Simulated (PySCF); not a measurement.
# C₅H₅FO: spin-spin couplings at several levels of theory

How much do the spin-spin couplings of C₅H₅FO (`FC1C=COC=C1`) depend on the level of theory, and what does each level cost?

Programs: PySCF 2.14.0, with density-fitted response routines of our own. Each step states its level of theory. These are calculated values for one molecule in the gas phase, unless marked as measured. Atoms count from 0, in the outputs and in this text.

## (1) The molecule as given

12 atoms, charge 0, multiplicity 1; geometry from: GFN2-xTB. The atoms were then displaced at random by about 0.01 Å, so the start is not that level's minimum.

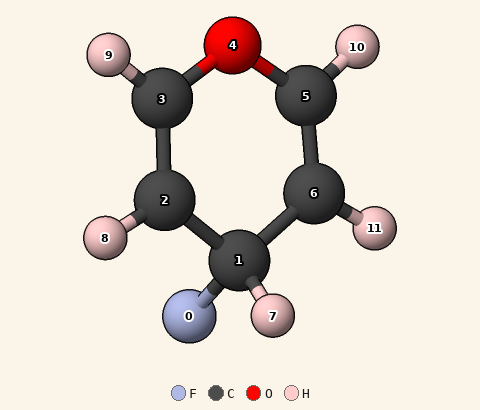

As it starts; fluorine light blue, carbon dark grey, oxygen red, hydrogen pink, atoms numbered; sticks join atoms by distance.

## (2) Geometry optimisation at PBE0-D3(BJ)/def2-SVP

The job: settings as JSON, then the geometry in Å.

```
{"job": {"xc": "PBE0", "basis": "def2-SVP", "d3": "d3bj", "grid": 1, "shake": 0.01, "kind": "geom"}, "charge": 0, "multiplicity": 1}
F     -1.250700    -0.886180     1.625850
C     -0.911780    -0.661920     0.271470
C      0.464920    -1.165700     0.054110
C      1.519250    -0.341780    -0.242820
O      1.361450     0.981130    -0.463350
C      0.114190     1.508380    -0.332310
C     -0.962350     0.802260    -0.034690
H     -1.639040    -1.234080    -0.290370
H      0.663270    -2.207860     0.239160
H      2.503020    -0.674780    -0.364520
H      0.101000     2.561160    -0.523580
H     -1.923530     1.291100     0.052020
```

Launch:

```bash
> OMP_NUM_THREADS=1 python probes_run.py task.json out
```

The driver reads the jobs from task.json and runs them one after another.

The program printed:

```text
step   0  E = -367.88732780  max force = 0.070201
step   1  E = -367.88569291  max force = 0.031222
step   2  E = -367.89026432  max force = 0.010324
step   3  E = -367.89023188  max force = 0.013798
step   4  E = -367.89131647  max force = 0.007552
step   5  E = -367.89147323  max force = 0.006056
step   6  E = -367.89173232  max force = 0.000995
step   7  E = -367.89178167  max force = 0.000509
step   8  E = -367.89185602  max force = 0.000888
step   9  E = -367.89189880  max force = 0.000748
step  10  E = -367.89190570  max force = 0.000296
optimisation converged
```

Run time: 66 s. Hardware: 1 thread of Arm Neoverse V1, shared host; peak memory 0.53 GiB.

Along the way: (the energy doesn't fall at every step)

| step | energy from step 0 (eV) | largest force component (eV/Å) |
| --- | --- | --- |
| 0 | 0.0000 | 3.6099 |
| 1 | 0.0445 | 1.6055 |
| 2 | -0.0799 | 0.5309 |
| 3 | -0.0790 | 0.7095 |
| 4 | -0.1085 | 0.3883 |
| 5 | -0.1128 | 0.3114 |
| 6 | -0.1199 | 0.0512 |
| 7 | -0.1212 | 0.0262 |
| 8 | -0.1232 | 0.0457 |
| 9 | -0.1244 | 0.0385 |
| 10 | -0.1246 | 0.0152 |

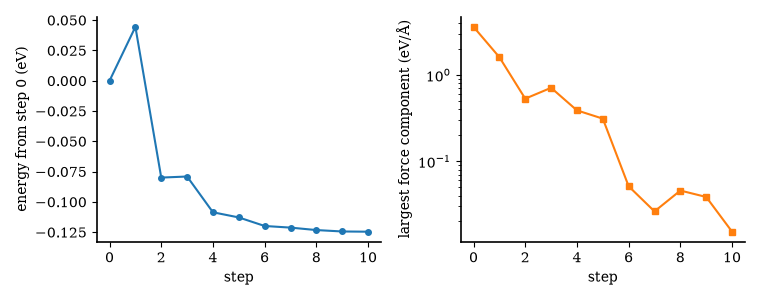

Energy and largest force along the relaxation.

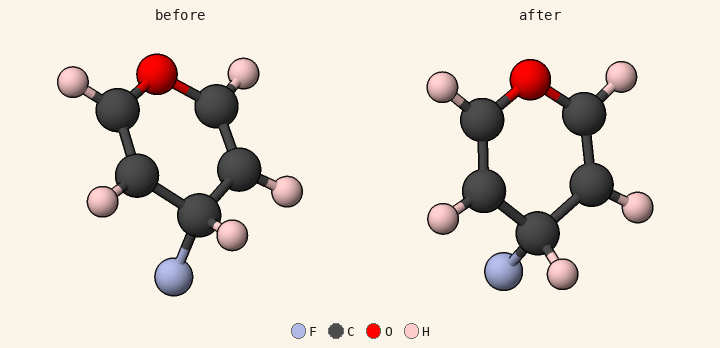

Before and after, at one scale.

Close pairs (by a distance rule), those that changed most:

| bond | before (Å) | after (Å) | change (Å) |
| --- | --- | --- | --- |
| C3–H9 | 1.046 | 1.091 | +0.045 |
| C2–C3 | 1.371 | 1.338 | -0.032 |
| C1–H7 | 1.083 | 1.105 | +0.022 |
| C5–H10 | 1.070 | 1.091 | +0.021 |
| C5–C6 | 1.321 | 1.339 | +0.017 |
| C2–H8 | 1.077 | 1.092 | +0.015 |
| F0–C1 | 1.414 | 1.400 | -0.014 |
| O4–C5 | 1.360 | 1.351 | -0.010 |

The end geometry stands in the next job.

| at the end point | value |
| --- | --- |
| point group (found at 0.08 Å tolerance) | Cs |
| rotational constants (GHz, main isotopes) | 5.072, 2.611, 1.909 |
| dipole moment (D) | 1.78 |

## (3) J couplings: HF/pcJ-1

The job: settings as JSON, then the geometry in Å.

```
{"job": {"kind": "j", "xc": "HF", "basis": "pcJ-1"}, "charge": 0, "multiplicity": 1}
F     -0.691700    -0.308475     2.097069
C     -0.754239    -0.518414     0.714205
C      0.524958    -1.119578     0.246092
C      1.381504    -0.450459    -0.534723
O      1.144711     0.778761    -1.042254
C     -0.045932     1.345856    -0.751240
C     -0.981588     0.779002     0.020153
H     -1.605257    -1.208248     0.573363
H      0.801304    -2.116092     0.595591
H      2.347864    -0.837819    -0.861378
H     -0.158349     2.313225    -1.243434
H     -1.921791     1.310243     0.179412
```

Method: HF/pcJ-1 indirect spin-spin coupling, non-relativistic, gas phase.

The program printed:

```text
final grid: 105712 points
cycle   1  E = -366.3561198969  dE =  1.848e+00  |g| = 7.301e-01  |ddm| = 2.964e+00
cycle   2  E = -366.4644932661  dE = -1.084e-01  |g| = 3.994e-01  |ddm| = 6.902e-01
cycle   3  E = -366.4899807580  dE = -2.549e-02  |g| = 8.349e-02  |ddm| = 2.982e-01
cycle   4  E = -366.4920142612  dE = -2.034e-03  |g| = 2.153e-02  |ddm| = 9.948e-02
cycle   5  E = -366.4921842829  dE = -1.700e-04  |g| = 7.383e-03  |ddm| = 3.096e-02
cycle   6  E = -366.4922076538  dE = -2.337e-05  |g| = 2.563e-03  |ddm| = 1.233e-02
cycle   7  E = -366.4922126853  dE = -5.032e-06  |g| = 1.292e-03  |ddm| = 5.817e-03
cycle   8  E = -366.4922134021  dE = -7.167e-07  |g| = 2.713e-04  |ddm| = 2.383e-03
cycle   9  E = -366.4922134469  dE = -4.480e-08  |g| = 9.268e-05  |ddm| = 5.763e-04
cycle  10  E = -366.4922134499  dE = -3.039e-09  |g| = 3.296e-05  |ddm| = 1.203e-04
cycle  11  E = -366.4922134503  dE = -4.586e-10  |g| = 7.141e-06  |ddm| = 6.378e-05
converged SCF energy = -366.4922134503

Indirect spin-spin couplings (Hz)
  i      j    bonds     total        FC       PSO       DSO        SD
  0 F    1 C    1    -57.031  -113.771    30.322     0.873    25.546
  0 F    2 C    2    -69.878   -66.045    -0.148     0.050    -3.735
  0 F    3 C    3    110.121   105.332    -0.628    -0.182     5.599
  0 F    4 O    4    -41.786   -36.654     0.307     0.120    -5.558
  0 F    5 C    3    108.965   104.331    -0.653    -0.182     5.469
  0 F    6 C    2    -68.944   -65.285    -0.109     0.048    -3.599
  0 F    7 H    2     30.526    30.483     7.092    -0.820    -6.229
  0 F    8 H    3     60.701    55.424     1.963    -0.419     3.733
  0 F    9 H    4    -62.284   -66.010     1.262    -1.246     3.710
  0 F   10 H    4    -61.676   -65.432     1.261    -1.249     3.743
  0 F   11 H    3     59.971    54.766     1.985    -0.439     3.659
  1 C    2 C    1    106.012   107.043    -1.333     0.302         -
  1 C    3 C    2    -32.311   -32.381     0.046     0.024         -
  1 C    4 O    3      3.693     3.611     0.081     0.001         -
  1 C    5 C    2    -32.418   -32.490     0.049     0.024         -
  1 C    6 C    1    106.206   107.237    -1.332     0.301         -
  1 C    7 H    1    210.693   210.006    -0.537     1.224         -
  1 C    8 H    2    -20.362   -20.166    -0.089    -0.107         -
  1 C    9 H    3     25.631    25.684     0.365    -0.419         -
  1 C   10 H    3     25.699    25.751     0.366    -0.418         -
  1 C   11 H    2    -20.351   -20.153    -0.089    -0.109         -
  2 C    3 C    1    220.137   229.506    -9.624     0.256         -
  2 C    4 O    2     -6.739    -9.103     2.341     0.022         -
  2 C    5 C    3    -10.714   -10.658    -0.064     0.008         -
  2 C    6 C    2      9.693     9.382     0.272     0.040         -
  2 C    7 H    2    -31.580   -31.449    -0.105    -0.027         -
  2 C    8 H    1    267.281   266.207     0.137     0.937         -
  2 C    9 H    2    -65.845   -64.592    -0.845    -0.409         -
  2 C   10 H    4      6.282     6.424     0.323    -0.466         -
  2 C   11 H    3     -2.226    -2.198     0.420    -0.447         -
  3 C    4 O    1     17.577    13.137     4.576    -0.136         -
  3 C    5 C    2     12.659    13.074    -0.369    -0.046         -
  3 C    6 C    3    -10.671   -10.615    -0.065     0.008         -
  3 C    7 H    3     26.657    26.673     0.340    -0.356         -
  3 C    8 H    2    -69.110   -67.428    -1.420    -0.262         -
  3 C    9 H    1    301.654   301.128    -0.445     0.971         -
  3 C   10 H    3     -0.901    -0.711     0.458    -0.648         -
  3 C   11 H    4      9.867     9.997     0.326    -0.456         -
  4 O    5 C    1     17.603    13.146     4.593    -0.136         -
  4 O    6 C    2     -6.763    -9.132     2.347     0.022         -
  4 O    7 H    4     -6.009    -6.133    -0.078     0.202         -
  4 O    8 H    3      2.521     1.938     0.292     0.291         -
  4 O    9 H    2    -26.747   -27.085     0.234     0.104         -
  4 O   10 H    2    -26.774   -27.114     0.236     0.104         -
  4 O   11 H    3      2.560     1.975     0.294     0.291         -
  5 C    6 C    1    219.851   229.222    -9.628     0.256         -
  5 C    7 H    3     26.527    26.542     0.341    -0.355         -
  5 C    8 H    4      9.929    10.059     0.326    -0.456         -
  5 C    9 H    3     -0.927    -0.737     0.459    -0.648         -
  5 C   10 H    1    301.464   300.939    -0.445     0.971         -
  5 C   11 H    2    -69.086   -67.402    -1.424    -0.261         -
  6 C    7 H    2    -31.567   -31.434    -0.108    -0.025         -
  6 C    8 H    3     -2.270    -2.242     0.420    -0.448         -
  6 C    9 H    4      6.265     6.408     0.323    -0.466         -
  6 C   10 H    2    -65.737   -64.483    -0.846    -0.408         -
  6 C   11 H    1    267.275   266.200     0.139     0.936         -
  7 H    8 H    3     17.147    17.181     0.301    -0.335         -
  7 H    9 H    4    -13.569   -13.460     1.597    -1.706         -
  7 H   10 H    4    -13.503   -13.394     1.594    -1.703         -
  7 H   11 H    3     17.150    17.184     0.287    -0.321         -
  8 H    9 H    3     48.789    49.075     0.148    -0.435         -
  8 H   10 H    5     -4.466    -4.292     1.785    -1.959         -
  8 H   11 H    4      8.022     8.127     1.840    -1.944         -
  9 H   10 H    4      3.950     4.066     2.007    -2.123         -
  9 H   11 H    5     -4.438    -4.264     1.785    -1.959         -
 10 H   11 H    3     48.744    49.031     0.143    -0.431         -
```

Wall time 34 s (1 thread of Arm Neoverse V1, shared host); peak memory 0.93 GiB.

A normal end doesn't make this result sound: the reference is near a triplet instability, so Fermi-contact and spin-dipole terms are unreliable.

## (4) J couplings: LDA/pcJ-1

The job, as its differences from that of step 3:

```diff
@@ -1,2 +1,2 @@
-{"job": {"kind": "j", "xc": "HF", "basis": "pcJ-1"}, "charge": 0, "multiplicity": 1}
+{"job": {"kind": "j", "xc": "LDA", "basis": "pcJ-1"}, "charge": 0, "multiplicity": 1}
 F     -0.691700    -0.308475     2.097069
```

Level: LDA/pcJ-1 indirect spin-spin coupling, non-relativistic, gas phase.

The program printed:

```text
coarse grid: 10704 points
cycle   1  E = -365.4808604382  dE =  9.314e-01  |g| = 7.001e-01  |ddm| = 3.106e+00
cycle   2  E = -365.3241634179  dE =  1.567e-01  |g| = 1.175e+00  |ddm| = 1.629e+00
cycle   3  E = -365.5635094342  dE = -2.393e-01  |g| = 1.890e-01  |ddm| = 1.133e+00
cycle   4  E = -365.5683428250  dE = -4.833e-03  |g| = 1.111e-01  |ddm| = 2.486e-01
cycle   5  E = -365.5706256612  dE = -2.283e-03  |g| = 5.684e-02  |ddm| = 1.299e-01
cycle   6  E = -365.5713184239  dE = -6.928e-04  |g| = 1.108e-02  |ddm| = 4.822e-02
cycle   7  E = -365.5713427596  dE = -2.434e-05  |g| = 3.391e-03  |ddm| = 1.051e-02
cycle   8  E = -365.5713449557  dE = -2.196e-06  |g| = 6.703e-04  |ddm| = 2.660e-03
final grid: 105712 points
cycle   9  E = -365.6428956351  dE = -1.999e-04  |g| = 5.875e-03  |ddm| = 2.134e-02
cycle  10  E = -365.6428889494  dE =  6.686e-06  |g| = 7.257e-03  |ddm| = 9.239e-03
cycle  11  E = -365.6428981557  dE = -9.206e-06  |g| = 2.813e-03  |ddm| = 8.017e-03
cycle  12  E = -365.6428989797  dE = -8.240e-07  |g| = 1.542e-03  |ddm| = 3.195e-03
cycle  13  E = -365.6428994886  dE = -5.089e-07  |g| = 4.876e-04  |ddm| = 1.461e-03
cycle  14  E = -365.6428995424  dE = -5.382e-08  |g| = 2.272e-05  |ddm| = 4.096e-04
cycle  15  E = -365.6428995425  dE = -5.866e-11  |g| = 1.160e-05  |ddm| = 2.212e-05
converged SCF energy = -365.6428995425

Indirect spin-spin couplings (Hz)
  i      j    bonds     total        FC       PSO       DSO        SD
  0 F    1 C    1   -241.956  -291.617    28.633     0.871    20.157
  0 F    2 C    2     16.399    15.750    -0.695     0.050     1.294
  0 F    3 C    3     -3.364    -1.192    -1.257    -0.181    -0.733
  0 F    4 O    4     -3.432    -2.257     0.377     0.119    -1.671
  0 F    5 C    3     -3.412    -1.209    -1.282    -0.182    -0.739
  0 F    6 C    2     16.280    15.529    -0.652     0.048     1.354
  0 F    7 H    2     52.454    49.583     7.355    -0.791    -3.693
  0 F    8 H    3      1.313    -0.869     2.327    -0.407     0.262
  0 F    9 H    4     -1.920    -2.389     1.168    -1.242     0.542
  0 F   10 H    4     -1.906    -2.374     1.169    -1.245     0.544
  0 F   11 H    3      1.163    -1.028     2.348    -0.427     0.270
  1 C    2 C    1     32.743    34.254    -1.819     0.308         -
  1 C    3 C    2     -0.227    -0.366     0.115     0.024         -
  1 C    4 O    3     -3.578    -3.684     0.105     0.001         -
  1 C    5 C    2     -0.217    -0.360     0.118     0.024         -
  1 C    6 C    1     32.783    34.294    -1.819     0.308         -
  1 C    7 H    1    127.717   126.962    -0.530     1.285         -
  1 C    8 H    2      0.870     1.140    -0.169    -0.101         -
  1 C    9 H    3      4.545     4.595     0.367    -0.417         -
  1 C   10 H    3      4.547     4.597     0.367    -0.417         -
  1 C   11 H    2      0.948     1.219    -0.169    -0.103         -
  2 C    3 C    1     61.110    69.767    -8.922     0.265         -
  2 C    4 O    2      4.938     2.432     2.484     0.022         -
  2 C    5 C    3      8.029     7.990     0.030     0.008         -
  2 C    6 C    2      0.871     0.229     0.602     0.040         -
  2 C    7 H    2     -1.245    -1.062    -0.164    -0.020         -
  2 C    8 H    1    137.195   135.864     0.354     0.977         -
  2 C    9 H    2      9.243    10.437    -0.792    -0.402         -
  2 C   10 H    4     -0.689    -0.573     0.349    -0.465         -
  2 C   11 H    3      4.970     4.934     0.483    -0.447         -
  3 C    4 O    1     32.648    27.873     4.911    -0.137         -
  3 C    5 C    2     -2.558    -2.005    -0.508    -0.045         -
  3 C    6 C    3      8.015     7.977     0.030     0.008         -
  3 C    7 H    3      3.346     3.355     0.344    -0.353         -
  3 C    8 H    2      9.565    11.076    -1.259    -0.252         -
  3 C    9 H    1    159.155   158.353    -0.240     1.043         -
  3 C   10 H    3      6.281     6.493     0.432    -0.645         -
  4 O    5 C    1     32.651    27.860     4.928    -0.136         -
  4 O    6 C    2      4.949     2.436     2.491     0.022         -
  4 O    7 H    4     -0.517    -0.676    -0.042     0.201         -
  4 O    8 H    3     -2.404    -3.064     0.369     0.291         -
  4 O    9 H    2    -21.582   -22.063     0.375     0.106         -
  4 O   10 H    2    -21.597   -22.080     0.377     0.106         -
  4 O   11 H    3     -2.394    -3.056     0.370     0.291         -
  5 C    6 C    1     60.992    69.651    -8.925     0.265         -
  5 C    7 H    3      3.334     3.341     0.345    -0.352         -
  5 C    9 H    3      6.270     6.483     0.433    -0.645         -
  5 C   10 H    1    159.087   158.284    -0.240     1.043         -
  5 C   11 H    2      9.530    11.044    -1.263    -0.251         -
  6 C    7 H    2     -1.296    -1.111    -0.167    -0.018         -
  6 C    8 H    3      4.957     4.921     0.483    -0.447         -
  6 C    9 H    4     -0.692    -0.575     0.349    -0.465         -
  6 C   10 H    2      9.235    10.429    -0.793    -0.401         -
  6 C   11 H    1    137.238   135.907     0.356     0.976         -
  7 H    8 H    3      4.002     4.047     0.264    -0.309         -
  7 H   11 H    3      4.041     4.086     0.250    -0.295         -
  8 H    9 H    3      5.352     5.618     0.138    -0.405         -
  8 H   10 H    5      0.453     0.614     1.792    -1.953         -
  8 H   11 H    4      1.880     1.976     1.842    -1.938         -
  9 H   11 H    5      0.457     0.618     1.792    -1.953         -
 10 H   11 H    3      5.350     5.618     0.133    -0.400         -
```

Wall time 24 s (1 thread of Arm Neoverse V1, shared host); peak memory 0.75 GiB.

Couplings of 1 Hz or more over one to four bonds, nine at most for each number, with means over like pairs (isotopes 13C, 19F, 1H, 17O):

| pair | bonds | J (Hz) | Fermi contact (Hz) | dihedral (°) |
| --- | --- | --- | --- | --- |
| F0–C1 | 1 | -242.0 | -291.6 | – |
| C3–H9 | 1 | 159.1 | 158.3 | – |
| C2–H8 | 1 | 137.2 | 135.9 | – |
| C1–H7 | 1 | 127.7 | 127.0 | – |
| C2–C3 | 1 | 61.1 | 69.7 | – |
| C1–C2 | 1 | 32.8 | 34.3 | – |
| C3–O4 | 1 | 32.6 | 27.9 | – |
| F0–H7 | 2 | 52.5 | 49.6 | – |
| O4–H9 | 2 | -21.6 | -22.1 | – |
| F0–C2 | 2 | 16.3 | 15.6 | – |
| C3–H8 | 2 | 9.5 | 11.1 | – |
| C2–H9 | 2 | 9.2 | 10.4 | – |
| C2–O4 | 2 | 4.9 | 2.4 | – |
| C3–C5 | 2 | -2.6 | -2.0 | – |
| C2–H7 | 2 | -1.3 | -1.1 | – |
| C2–C5 | 3 | 8.0 | 8.0 | – |
| C3–H10 | 3 | 6.3 | 6.5 | -177 |
| H8–H9 | 3 | 5.4 | 5.6 | 1 |
| C2–H11 | 3 | 5.0 | 4.9 | 174 |
| C1–H9 | 3 | 4.5 | 4.6 | 177 |
| H7–H8 | 3 | 4.0 | 4.1 | -51 |
| C1–O4 | 3 | -3.6 | -3.7 | – |
| F0–C3 | 3 | -3.4 | -1.2 | -112 |
| C3–H7 | 3 | 3.3 | 3.3 | 133 |
| F0–O4 | 4 | -3.4 | -2.3 | – |
| F0–H9 | 4 | -1.9 | -2.4 | – |
| H8–H11 | 4 | 1.9 | 2.0 | – |

The spin-dipole term was solved for some atoms only; pairs without it lack that part.

The response was solved for the nuclei of C, F, H alone, so couplings that need other nuclei can be missing.

Quadrupole couplings from the field gradients of the same density:

| atom | isotope | eQq/h (MHz) | η |
| --- | --- | --- | --- |
| O4 | 17O | -9.265 | 0.23 |

[end of part 1 of 4]
